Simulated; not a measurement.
# Single-point calculation of LaMg2

LaMg2 (Fd-3m, 6 atoms in the cell), computed with DFT, r2SCAN, plane waves, PAW, no spin polarisation.

The structure was built on a prototype by a generator; it need not be a known phase.

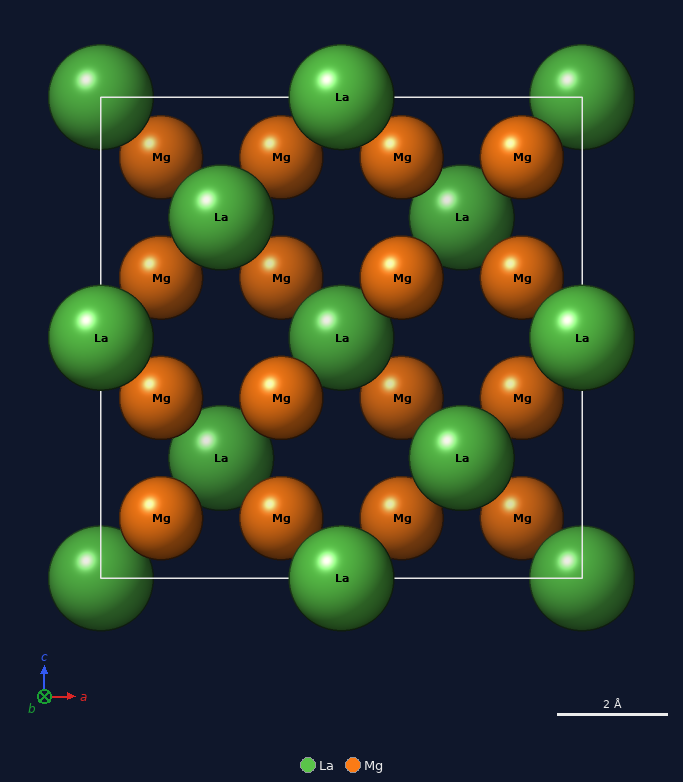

Fig. 1: The structure (spheres-only view of the cell 4 times as large as that of the calculation, set on its symmetry axes, along the b axis). An atom can appear more than once, as a periodic image.

Input:
```yaml
crystal:
  lattice:
    - [0.0, 4.3967709626, 4.3967709626]
    - [4.3967709626, 0.0, 4.3967709626]
    - [4.3967709626, 4.3967709626, 0.0]
  atoms:
    - { symbol: La, position: [0.75, 0.75, 0.75] }
    - { symbol: La, position: [0.5, 0.5, 0.5] }
    - { symbol: Mg, position: [0.125, 0.125, 0.125] }
    - { symbol: Mg, position: [0.625, 0.125, 0.125] }
    - { symbol: Mg, position: [0.125, 0.625, 0.125] }
    - { symbol: Mg, position: [0.125, 0.125, 0.625] }
basis:
  ecutwfc: 500
kpoints:
  mp_grid: { grid: [6, 6, 6] }
hamiltonian:
  xc: r2scan
scf:
  occupations: { method: gaussian, width: 0.05 }
output:
  forces: true
  eigenvalues: true
  stress: true
accuracy: high
```

Command:
```bash
dft run input.yaml --threads 8 --pin off --max-ram 14336MiB --backend cpu --events-out ev --progress --plain --runs-dir out
```

What the program printed:
```
Engine: dft, x86_64-unknown-linux-gnu
Pseudopotentials: kind: paw
Pseudopotential: La, paw, valence charge 11, recommended cutoff 500 eV (meta_gga), La.paw
Pseudopotential: Mg, paw, valence charge 10, recommended cutoff 500 eV (meta_gga), Mg.paw
Functional definition: r2SCAN
  parameter k0 = 0.174
  parameter k1 = 0.065
  parameter a1 = 4.9479
  exchange = r2scan_x(k0 = k0, k1 = k1, a1 = a1)
  correlation = r2scan_c
Crystal: 6 atoms, lattice volume = 169.993 Å³
Basis set: ecut = 500 eV, 4285 PW (Γ), exchange–correlation on 270×270×270 points (125 copies of the dense FFT grid, shifted against one another)
Bands: 38, of which v1, the nominal top of the filled ones, is band 31 counted from 1 (30 counted from 0)
Symmetry: 48 space group operations
Space group: Fd-3m (ITA 227), of the structure as read, at distance tolerance 5.5e-5 Å
k-points: 16 of 216
Non-local potential: La, projectors of the file, l = 0: 3, l = 1: 2, l = 2: 2, l = 3: 3
Non-local potential: Mg, projectors of the file, l = 0: 3, l = 1: 2, l = 2: 1
PAW form: soft (Blöchl's): semilocal exchange-correlation on the pseudo side does not see the compensation charge
PAW frozen core: La, regenerated for the run's functional (the file was generated under x = pbe(κ = 0.804, μ = 0.2195149727645171), c = pbe(β = 0.06672455060314922))
PAW frozen core: Mg, regenerated for the run's functional (the file was generated under x = pbe(κ = 0.804, μ = 0.2195149727645171), c = pbe(β = 0.06672455060314922))
PAW one-centre angular grid: La, 974 points (default); XC on 160 Gauss nodes
PAW one-centre angular grid: Mg, 302 points (default); XC on 224 Gauss nodes
Initial density: superposition of atomic densities (neutral atoms: chi_scale 0, normalization atom), corrected by the library's trained network
Initial wavefunctions: pseudopotential atomic-orbital guess
Functional: x = r2scan, c = r2scan; τ floored in thin density (d = 2e-4 eV/Å³)
SCF iter   1: F=—  HF=-20235.816106 eV  |F-HF|=—  |Δ(HF+E_count)|=         —  Δρ=8.11e-3  dr2=1.71e-1  dr2_τ=4.34e-3  ethr=1.77e-3  ⟨swp⟩=11.6  Hψ=3084  notcnv=0  defer=1
preconditioner: auto → Resta (q_TF=auto, 2.306 Å⁻¹)  ε∞=11.8  [insulator: Δε(μ)=0.076 eV  Ē_g=3.250 eV  σ=0.050 eV  W_gap=0.58  n_scr=26 (ndim 8)  ℏωp=10.7 eV  f_vac=0.000  D(μ)=4.85/eV (n_scr^D=26)  ε∞_Penn≈11.8]
SCF iter   2: F=—  HF=-20235.903394 eV  |F-HF|=—  |Δ(HF+E_count)|=   8.73e-2  Δρ=3.80e-3  dr2=4.82e-2  dr2_τ=9.00e-4  ethr=2.75e-4  ⟨swp⟩=4.6  Hψ=1189  notcnv=0  defer=28
SCF iter   3: F=—  HF=-20235.897323 eV  |F-HF|=—  |Δ(HF+E_count)|=   6.07e-3  Δρ=7.87e-4  dr2=1.15e-3  dr2_τ=9.52e-5  ethr=7.77e-5  ⟨swp⟩=4.6  Hψ=1045  notcnv=0  defer=28
SCF iter   4: F=—  HF=-20235.898208 eV  |F-HF|=—  |Δ(HF+E_count)|=   8.85e-4  Δρ=3.86e-4  dr2=3.88e-4  dr2_τ=5.58e-6  ethr=1.86e-6  ⟨swp⟩=2.4  Hψ=911  notcnv=0  defer=28
SCF iter   5: F=—  HF=-20235.898331 eV  |F-HF|=—  |Δ(HF+E_count)|=   1.23e-4  Δρ=8.19e-5  dr2=1.70e-5  dr2_τ=1.65e-7  ethr=6.26e-7  ⟨swp⟩=2.0  Hψ=793  notcnv=0  defer=28
SCF iter   6: F=—  HF=-20235.898283 eV  |F-HF|=—  |Δ(HF+E_count)|=   4.82e-5  Δρ=1.42e-5  dr2=2.91e-7  dr2_τ=1.34e-8  ethr=2.74e-8  ⟨swp⟩=2.0  Hψ=854  notcnv=0  defer=28
iter 7 met the thresholds in force, and the SCF goes on for the forces or the stress (scf.convergence.dr2_threshold)
SCF iter   7: F=-20235.898283 eV  HF=-20235.898283 eV  |F-HF|=5.38e-10  |Δ(HF+E_count)|=   3.05e-7  Δρ=5.26e-6  dr2=7.60e-8  dr2_τ=9.59e-10  ethr=1.61e-10  ⟨swp⟩=15.7  Hψ=3493  notcnv=0
SCF iter   8: F=—  HF=-20235.898283 eV  |F-HF|=—  |Δ(HF+E_count)|=   2.67e-8  Δρ=1.07e-6  dr2=2.45e-9  dr2_τ=2.34e-11  ethr=1.23e-10  ⟨swp⟩=2.0  Hψ=795  notcnv=0
SCF iter   9: F=-20235.898283 eV  HF=-20235.898283 eV  |F-HF|=1.46e-11  |Δ(HF+E_count)|=  4.40e-10  Δρ=1.53e-7  dr2=5.25e-11  dr2_τ=1.60e-12  ethr=1.00e-12  ⟨swp⟩=4.9  Hψ=2862  notcnv=0
SCF 1 converged in 9 iterations: F = -20235.898283 eV  dr2 = 5.25e-11
  greatest PAW one-centre occupation: 1.000 electrons in one spin orbital (limit 2), on the Mg atom at site 3 (counted from 0), in its partial waves of l = 0
SCF converged after 9 iterations
Free energy (F): -20235.898283 eV
Harris-Foulkes:  -20235.898283 eV  (|F-HF|=1.46e-11)
Internal energy: -20235.892857 eV  (E = F + TS)
E sigma→0 (E₀):  -20235.895570 eV
Entropy (-TS):   -0.005426 eV (-0.904 meV/atom)
Fermi energy:    7.758266 eV
--- Per-component energies (eV) ---
  E_band       = -1564.363524
  E_kinetic    = 678.652715
  E_local      = -7358.629008  (includes V_loc(G=0)·N_el)
  E_nonlocal   = 570.015777
  E_hartree    = 2643.496810
  E_xc         = -368.139907
  E_vxc        = -471.511081  (∫ρ·V_xc dr)
  E_paw        = -12058.446986  (= ΣΔE_a)
  E_vpaw       = -296.146832  (= ΣTr[D̂ρ^β])
  E_aug_tail   = -0.000005  (compensation charges beyond the density's cutoff)
  E_vtau       = 26.261548  (kinetic-family band-sum trace: ∫τ·v_τ [+ j·A + Jᵃ·Aᵃ] dr)
  E_ewald      = -4342.874444
  E_core_change = 0.032192  (= ΣΔE_core)
  E_smearing   = -0.005426  (= −TS)
  E_closure    = -0.000000  (closes the sum)
  Σ components = -20235.898283   (vs F -20235.898283, Δ=0.00e0)
--- Forces (eV/Å), atoms counted from 1 ---
  atom   1  La    -0.00000000    -0.00000000     0.00000000
  atom   2  La     0.00000000    -0.00000000    -0.00000000
  atom   3  Mg     0.00000000     0.00000000     0.00000000
  atom   4  Mg     0.00000000    -0.00000000    -0.00000000
  atom   5  Mg     0.00000000    -0.00000000     0.00000000
  atom   6  Mg    -0.00000000     0.00000000     0.00000000
  max |Σ_I F_I| component: 1.39e-17 eV/Å
--- Stress (GPa, compression-positive) ---
       -0.022319       0.000000       0.000000
        0.000000      -0.022319       0.000000
        0.000000       0.000000      -0.022319
  P = ⅓ Tr σ = -0.0223 GPa (-0.223 kbar)
--- Band table (eV; the first three rows and the last of 16) ---
  k-point 0: bands = ["-70.6358", "-70.6329", "-70.6329", "-70.6329", "-35.7758", "-35.7472", "-35.7472", "-35.7472", "-35.7284", "-35.7284", "-35.7219", "-35.7219", "-35.7219", "-35.7153", "-35.7153", "-35.7153", "-26.4931", "-26.3816", "-9.8775", "-9.8775", "-9.8775", "-9.5637", "-9.5637", "-9.5637", "1.8165", "6.5977", "6.5977", "6.7208", "6.8883", "6.8883", "6.8883", "7.0367", "7.0367", "7.0367", "9.1918", "9.5195", "9.5195", "9.5195"]
  k-point 1: bands = ["-70.6357", "-70.6331", "-70.6329", "-70.6329", "-35.7741", "-35.7477", "-35.7467", "-35.7467", "-35.7280", "-35.7280", "-35.7230", "-35.7220", "-35.7220", "-35.7161", "-35.7161", "-35.7153", "-26.4876", "-26.3871", "-9.8893", "-9.8893", "-9.8813", "-9.5639", "-9.5517", "-9.5517", "2.0210", "5.7066", "6.2259", "6.2259", "6.6890", "7.0658", "7.0658", "7.4690", "7.4690", "7.9589", "9.3587", "9.4281", "9.4281", "9.5001"]
  k-point 2: bands = ["-70.6353", "-70.6334", "-70.6329", "-70.6329", "-35.7703", "-35.7493", "-35.7457", "-35.7457", "-35.7269", "-35.7269", "-35.7253", "-35.7224", "-35.7224", "-35.7177", "-35.7177", "-35.7153", "-26.4742", "-26.4006", "-9.9105", "-9.9105", "-9.8910", "-9.5618", "-9.5298", "-9.5298", "2.5792", "4.5812", "5.9346", "5.9346", "6.5430", "7.2540", "7.2540", "8.1053", "8.1053", "8.4005", "9.3198", "9.3198", "9.4446", "9.5003"]
  k-point 15: bands = ["-70.6344", "-70.6344", "-70.6329", "-70.6329", "-35.7596", "-35.7596", "-35.7432", "-35.7432", "-35.7272", "-35.7272", "-35.7242", "-35.7242", "-35.7209", "-35.7209", "-35.7179", "-35.7179", "-26.4374", "-26.4374", "-9.9668", "-9.9668", "-9.7270", "-9.7270", "-9.4764", "-9.4764", "3.6636", "3.6636", "5.6074", "5.6074", "6.9525", "6.9525", "8.1304", "8.1304", "8.4701", "8.4701", "8.9268", "8.9268", "9.3274", "9.3274"]
```

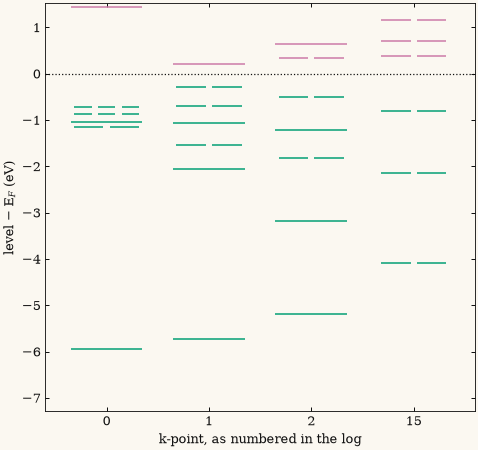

Fig. 2: Kohn–Sham levels near the Fermi level (dotted) at the few k-points that the log prints; levels within 0.02 eV of each other stand side by side. The system is metallic on the full mesh.

Key numbers:

| quantity | value |
| --- | --- |
| outcome | converged |
| space group (tolerance 0.01 Å) | Fd-3m (227) |
| electrons treated | 62 |
| free energy | −20235.8983 eV |
| Fermi energy | 7.758 eV |
| gap on the k-point mesh | none (metallic) |
| pressure | −0.02 GPa |
| largest force (length of the vector) | under 0.001 eV/Å |
| hardware | 8 threads of Intel Xeon (Sapphire Rapids), 32 GiB of memory available, shared host |
| wall time | 3.9 s (CPU time 24 s) |
| peak memory | 1.9 GiB |

Notes:

Settings chosen away from the usual ones: accuracy set to high.
